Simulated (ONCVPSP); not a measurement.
# An ONCV potential for Cu, from input to tests

Task: generate the file, and judge it by its errors in other configurations, its logarithmic derivatives, its ghosts and its cutoff.

Program: ONCVPSP 4.0.1.1 (patched build). Reference atom: PBE, scalar-relativistic, spherical and spin-unpolarised. All values are calculated.

### Step 1. The atom and the settings

Typed settings, in words:

```json
{
 "element": "copper (Cu, Z = 29)",
 "type": "optimised norm-conserving Vanderbilt (ONCV)",
 "frozen core": "[Ne] 3s2",
 "valence charge": "17",
 "reference configuration": "3p6 3d10 4s1",
 "partial waves": "4s: rc 2.45 bohr, ncon 4, nbas 8, qcut 3.2 1/bohr, 2 projectors, debl 0.7 Ha; 3p: rc 1.10 bohr, ncon 3, nbas 8, qcut 14.8 1/bohr, 2 projectors, debl 3.3 Ha; 3d: rc 1.10 bohr, ncon 4, nbas 9, qcut 17.4 1/bohr, 2 projectors, debl 2.9 Ha",
 "local potential": "polynomial inside 0.95 bohr (lpopt 3, dvloc0 3 Ha)",
 "core correction": "Teter function fitted to the true core (icmod 2), fcfact 0.65"
}
```

The nodes and maxima of the atom's own shells, from an earlier all-electron run, set the scale for the radii.

All-electron outer shells of the reference configuration (PBE, scalar-relativistic, ld1.x):

| shell | level (eV) | outermost node (bohr) | outermost maximum (bohr) |
| --- | --- | --- | --- |
| 3s | -114.70 | 0.29 | 0.61 |
| 3p | -72.14 | 0.26 | 0.62 |
| 3d | -5.04 | – | 0.60 |
| 4s | -4.61 | 0.89 | 2.27 |
| 4p | -0.70 | 0.97 | 3.65 |

### Step 2. Generating the potential

Cu.dat reads:

```
# ATOM AND REFERENCE CONFIGURATION
# atsym  z   nc   nv     iexc    psfile
  Cu 29.00    4    3        4      upf
#
#   n    l    f
    1    0    2.00
    2    0    2.00
    2    1    6.00
    3    0    2.00
    3    1    6.00
    3    2   10.00
    4    0    1.00
#
# PSEUDOPOTENTIAL AND OPTIMIZATION
# lmax
    2
#
#   l,   rc,      ep,       ncon, nbas, qcut
    0    2.45    0.00    4    8    3.20
    1    1.10    0.00    3    8   14.80
    2    1.10    0.00    4    9   17.40
#
# LOCAL POTENTIAL
# lloc, lpopt,  rc(5),   dvloc0
    4    3    0.95    3.00
#
# VANDERBILT-KLEINMAN-BYLANDER PROJECTORs
# l, nproj, debl
    0    2    0.70
    1    2    3.30
    2    2    2.90
#
# MODEL CORE CHARGE
# icmod, fcfact, rcfact
    2    0.65    1.05
#
# LOG DERIVATIVE ANALYSIS
# epsh1, epsh2, depsh
   -4.00    5.00    0.02
#
# OUTPUT GRID
# rlmax, drl
    6.00    0.01
#
# TEST CONFIGURATIONS
# ncnf
    4
# nvcnf
#   n    l    f
    3
    3    1    6.00
    3    2   10.00
    4    0    0.00
#
    3
    3    1    6.00
    3    2    9.00
    4    0    0.00
#
    3
    3    1    6.00
    3    2    8.00
    4    0    0.00
#
    3
    3    1    6.00
    3    2   10.00
    4    0    0.50
#
```

Started as:

```console
$ oncvpsp.x < Cu.dat > Cu.out
```

What the program wrote to Cu.out (without the consistency checks and plot data):

```text
ONCVPSP  (Optimized Norm-Conservinng Vanderbilt PSeudopotential)
scalar-relativistic version 4.0.1.1, modified

#   n    l    f        energy (Ha)
    1    0    2.00    -3.2527452E+02
    2    0    2.00    -3.9045224E+01
    2    1    6.00    -3.3698282E+01
    3    0    2.00    -4.2152924E+00
    3    1    6.00    -2.6512387E+00
    3    2   10.00    -1.8516466E-01
    4    0    1.00    -1.6941097E-01

Reference configufation results
  iterations    31
  all-electron total energy (Ha)   -1.65484922D+03

Begin loop to  construct optimized pseudo wave functions
and semi-local pseudopoentials for all angular momenta

   Wellstate for l =  0  n =  5
     eigenvalue =   0.5306
     asymptotic potential =   1.0306
     half-point radius =  4.8289

Calculating optimized projector #   1

 for l=   0

    Fraction of norm inside rc  0.405014
    Optimizing pswf for qcut=   3.20 a_B^-1,  ecut=   5.12 Ha
    Residual kinetic energy error=  2.26D-04 Ha

    Energy error per electron        Cutoff
         Ha          eV             Ha
         0.01000     0.27211        2.30
         0.00100     0.02721        4.06
         0.00010     0.00272        8.65
         0.00001     0.00027       26.82

Calculating optimized projector #   2

 for l=   0

    Fraction of norm inside rc  0.242881
    Optimizing pswf for qcut=   3.20 a_B^-1,  ecut=   5.12 Ha
    Residual kinetic energy error=  6.58D-04 Ha

    Energy error per electron        Cutoff
         Ha          eV             Ha
         0.01000     0.27211        3.26
         0.00100     0.02721        4.93
         0.00010     0.00272        9.80
         0.00001     0.00027       22.13

   Wellstate for l =  1  n =  4
     eigenvalue =   0.6488
     asymptotic potential =   1.1488
     half-point radius =  2.3043

Calculating optimized projector #   1

 for l=   1

    Fraction of norm inside rc  0.874945
    Optimizing pswf for qcut=  14.80 a_B^-1,  ecut= 109.55 Ha
    Residual kinetic energy error=  4.81D-09 Ha

    Energy error per electron        Cutoff
         Ha          eV             Ha
         0.01000     0.27211       36.51
         0.00100     0.02721       46.43
         0.00010     0.00272       54.98
         0.00001     0.00027       61.70

Calculating optimized projector #   2

 for l=   1

    Fraction of norm inside rc  0.061876
    Optimizing pswf for qcut=  14.80 a_B^-1,  ecut= 109.55 Ha
    Residual kinetic energy error=  1.20D-09 Ha

    Energy error per electron        Cutoff
         Ha          eV             Ha
         0.01000     0.27211       29.07
         0.00100     0.02721       39.77
         0.00010     0.00272       48.82
         0.00001     0.00027       56.19

   Wellstate for l =  2  n =  5
     eigenvalue =   2.7148
     asymptotic potential =   3.2148
     half-point radius =  3.0248

Calculating optimized projector #   1

 for l=   2

    Fraction of norm inside rc  0.656425
    Optimizing pswf for qcut=  17.38 a_B^-1,  ecut= 151.08 Ha
    Residual kinetic energy error=  1.63D-05 Ha

    Energy error per electron        Cutoff
         Ha          eV             Ha
         0.01000     0.27211       84.66
         0.00100     0.02721      102.86
         0.00010     0.00272      118.93
         0.00001     0.00027      381.25

Calculating optimized projector #   2

 for l=   2

    Fraction of norm inside rc  0.061714
    Optimizing pswf for qcut=  17.38 a_B^-1,  ecut= 151.08 Ha
    Residual kinetic energy error=  2.16D-08 Ha

    Energy error per electron        Cutoff
         Ha          eV             Ha
         0.01000     0.27211       75.88
         0.00100     0.02721       96.41
         0.00010     0.00272      113.00
         0.00001     0.00027      126.48

Construct Vanderbilt / Kleinmman-Bylander projectors

B matrix Hermiticity error, ll=   0
   1   2    2.5861E-05

  Orthonormal projector coefficients  6.0054E+00  5.5482E-01

B matrix Hermiticity error, ll=   1
   1   2    5.0784E-04

  Orthonormal projector coefficients -4.3038E+00 -4.6500E-01

B matrix Hermiticity error, ll=   2
   1   2   -3.2288E-04

  Orthonormal projector coefficients -2.2244E+01 -5.0254E+00

Model core correction analysis
  based on d2Exc/dn_idn_j

d2excae - all-electron derivatives

   -3.848482D-02   -2.725529D-02   -1.864240D-03
   -2.725551D-02   -2.460790D-02   -7.274296D-03
   -1.863896D-03   -7.272240D-03   -3.482237D-02

d2excps - pseudofunction derivatives with no core correction

   -4.321407D-02   -3.289652D-02   -1.761157D-03
   -3.289681D-02   -2.826292D-02   -7.370037D-03
   -1.760795D-03   -7.367922D-03   -3.469110D-02

rms 2nd derivative error    3.323813E-03

amplitude prefactor, scale prefactor
    7.3320    1.2903

d2excps - pseudofunction derivatives with core correction

   -4.091082D-02   -3.165887D-02   -1.748097D-03
   -3.165914D-02   -2.752633D-02   -7.363867D-03
   -1.747736D-03   -7.361752D-03   -3.469105D-02

rms 2nd derivative error    2.432340E-03

Pseudoatom total energy -149.452503

Diagnostic tests using Vanderbilt-Kleinman-Bylander pseudopotentials
  1 or more projectors used as specified by nproj input data

   l    rcore       rmatch      e in        delta e   norm test  slope test

   0   2.4601736   2.5348698  -0.1694110  -0.0000005   1.0000133   1.0000198
   0   2.4601736   2.5348698   0.5305890  -0.0000013   1.0001818   1.0001818

   1   1.1036626   1.1371722  -2.6512387  -0.0000745   1.0002337   1.0002329
   1   1.1036626   1.1371722   0.6487613  -0.0000579   1.0003834   1.0003834

   2   1.1036626   1.1371722  -0.1851647  -0.0000039   1.0001314   1.0001368
   2   1.1036626   1.1371722   2.7148353   0.0000343   1.0003522   1.0003522

 Testing for bound ghosts
   n   l    E NL Schr. Eq   E Basis Diag.   E Cutoff

   1   0       -0.169411       -0.166022     43.11

   2   1       -2.651313       -2.651225    249.14

   3   2       -0.185169       -0.169737    363.70

 Testing for highly-localized positive-energy ghosts
       l    <radius>/rc     E Basis Diag.   E Cutoff

       0        0.190114        0.659397     43.11  WARNING - GHOST(+)

Test configuration 0

   n   l     f        eae           eps        diff
   1   0  2.0000 -325.27451999
   2   0  2.0000  -39.04522397
   2   1  6.0000  -33.69828223
   3   0  2.0000   -4.21529237
   3   1  6.0000   -2.65123870   -2.65131322   -7.45D-05
   3   2 10.0000   -0.18516466   -0.18516859   -3.92D-06
   4   0  1.0000   -0.16941097   -0.16941149   -5.19D-07

    Total energies and differences
      AE_ref= -1.65484922D+03  AE_tst= -1.65484922D+03  dif=  0.00D+00
      PS_ref= -1.49452503D+02  PS_tst= -1.49452503D+02  dif= -3.84D-12
      PSP excitation error=  3.84D-12

Test configuration 1

   n   l     f        eae           eps        diff
   1   0  2.0000 -325.59186900
   2   0  2.0000  -39.35290449
   2   1  6.0000  -34.00678728
   3   0  2.0000   -4.53200588
   3   1  6.0000   -2.96913099   -2.96840838    7.23D-04
   3   2 10.0000   -0.50194273   -0.50202489   -8.22D-05

    Total energies and differences
      AE_ref= -1.65484922D+03  AE_tst= -1.65454971D+03  dif=  3.00D-01
      PS_ref= -1.49452503D+02  PS_tst= -1.49152724D+02  dif=  3.00D-01
      PSP excitation error= -2.66D-04

Test configuration 2

   n   l     f        eae           eps        diff
   1   0  2.0000 -326.21755518
   2   0  2.0000  -39.99094519
   2   1  6.0000  -34.64342349
   3   0  2.0000   -5.15541721
   3   1  6.0000   -3.58743895   -3.58729560    1.43D-04
   3   2  9.0000   -1.08881248   -1.08869281    1.20D-04

    Total energies and differences
      AE_ref= -1.65484922D+03  AE_tst= -1.65376575D+03  dif=  1.08D+00
      PS_ref= -1.49452503D+02  PS_tst= -1.48368765D+02  dif=  1.08D+00
      PSP excitation error= -2.69D-04

Test configuration 3

psatom: WARNING lschvkbb convergence error n,l,iter=   3   2   3
ea(ii),et,emin,emax -1.851686E-01 -2.036854E-01 -2.036854E-01 -2.036854E-01
run_config: WARNING for fully non-local PS atom, stg. 1
 WARNING no output for configuration 4

Test configuration 4

   n   l     f        eae           eps        diff
   1   0  2.0000 -325.42463590
   2   0  2.0000  -39.19106666
   2   1  6.0000  -33.84449351
   3   0  2.0000   -4.36527124
   3   1  6.0000   -2.80180085   -2.80146806    3.33D-04
   3   2 10.0000   -0.33555824   -0.33554011    1.81D-05
   4   0  0.5000   -0.29759291   -0.29784458   -2.52D-04

    Total energies and differences
      AE_ref= -1.65484922D+03  AE_tst= -1.65473295D+03  dif=  1.16D-01
      PS_ref= -1.49452503D+02  PS_tst= -1.49336221D+02  dif=  1.16D-01
      PSP excitation error= -6.41D-06
```

Run time: 4.6 s. Hardware: 1 thread of Neoverse-V1, shared host.

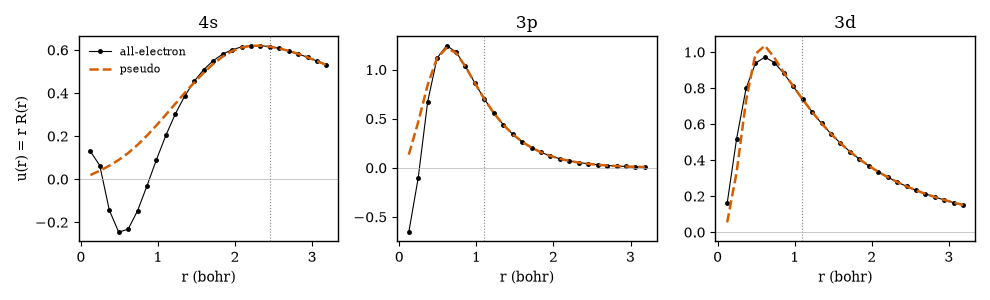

All-electron and pseudo partial waves (4s, 3p, 3d), with the matching radii dotted. The curves join 26 sampled radii, too few to resolve the innermost nodes.

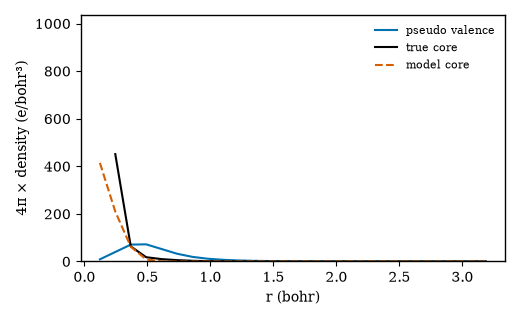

Valence density, true core and model core. The true core is left out near the nucleus, where the program caps it.

### Step 3. The configuration tests of the same run

1 test gave no usable energy difference (3p6 3d8 4s0).

The tests as a table, with energies relative to 3p6 3d10 4s1.

```tsv
valence configuration	charge	ΔE all-electron (eV)	error AE − PS (meV)
3p6 3d10 4s0	+1	8.150	-7.2
3p6 3d9 4s0	+2	29.483	-7.3
3p6 3d10 4s0.5	+0.5	3.164	-0.2
```

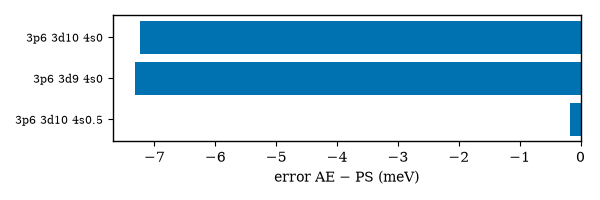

Error of the potential in each test configuration.

### Step 4. Scattering by logarithmic derivatives

Taken from the files of the generation run. The phase is arctan(r·R′/R) of the radial function R, unwrapped, with energies in Ha. A pole is an energy at which the radial function vanishes at the test radius. The pseudo phase is shifted by a multiple of π to meet the all-electron one at the reference energy. Levels narrower than the energy grid can be missing from the poles. The last column is the largest difference on the grid between −0.5 and +0.5 Ha.

| channel | radius (bohr) | reference (Ha) | poles AE | poles PS | window around the reference with phases within 0.05 rad (Ha) | largest difference near zero (rad) |
| --- | --- | --- | --- | --- | --- | --- |
| s | 2.49 | -0.17 | 0.76 | 0.64, 0.76, 4.96 | below 0.6 | 0.000 |
| p | 1.12 | -2.65 | -1.32 | -1.32 | the whole range | 0.000 |
| d | 1.12 | -0.19 | 1.31 | 1.31 | the whole range | 0.000 |

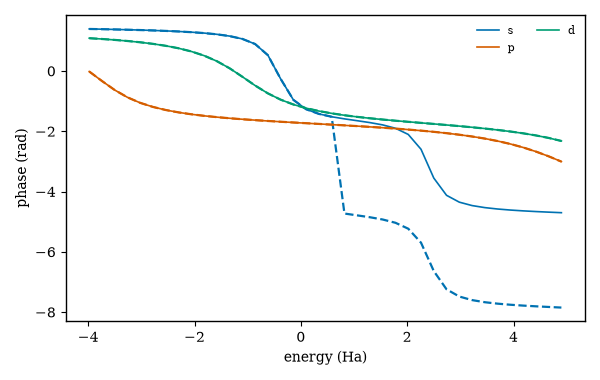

Phases by channel: all-electron solid, pseudo dashed.

### Step 5. Plane-wave cutoff and ghosts

Read off the output, the cutoffs (Ha) at which the residual kinetic energy of the hardest occupied pseudo-wave falls to 1 and 0.1 mHa per electron: 103 Ha and 119 Ha.

The program's own ghost test: no bound ghost flagged; GHOST(+) flagged for s at 17.9 eV.

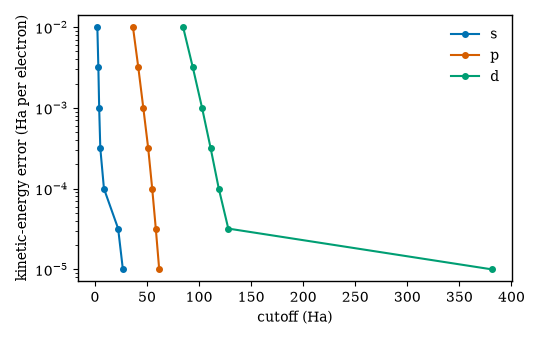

Convergence profile of the first projector's wave in each channel.

### Step 6. Outcome

| quantity | value |
| --- | --- |
| cutoffs for 1 and 0.1 mHa per electron, occupied waves | 103 Ha and 119 Ha |
| bound ghosts | none found |
| GHOST(+) flags | s at 18 eV |
| largest test error (AE − PS) | -7.3 meV, for 3p6 3d9 4s0 (1 test unsolved) |
| largest phase difference near zero energy, channels read | 0.000 rad |
| rms error of d²Exc/dn², without and with the model core | 3.32 and 2.43 mHa |

In words: By total energies transferability is good where solved: the largest error is 7.3 meV on 29.5 eV, for 3p6 3d9 4s0. Of the tests 1 gave no usable energy difference, which is a warning in itself. By its cutoff, 103 Ha for the looser tolerance, it is very hard. At the looser tolerance the 3d wave is the slowest; 3p needs 46 Ha. It is free of bound ghosts as far as tested. Near zero energy the phases of the channels with partial waves agree within 0.001 rad. The program also flags highly localised states, GHOST(+) (s).
